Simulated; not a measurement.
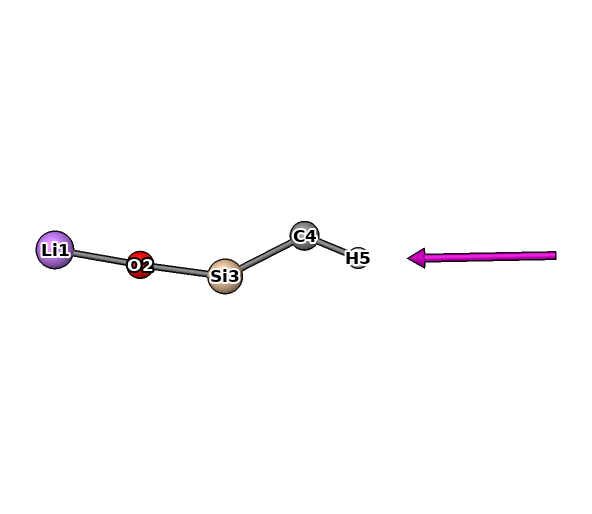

The arrow beside the molecule shows the direction of the dipole moment, from the negative to the positive end (its length means nothing). Computed geometry: PBE-D4/def2-SVP optimisation. No frequency run is at hand to confirm it as a minimum. Method: RKS PBE-D4/def2-SVP.

> How large is the dipole moment?

9.11 D; it points from the side of H5 to the side of Li1 (the outermost atoms at the two ends).

Timing: the run behind this (5 atoms in its input) needed 8.5 s on 2 threads of Arm Neoverse V1. The host was shared, and the program was a development build.
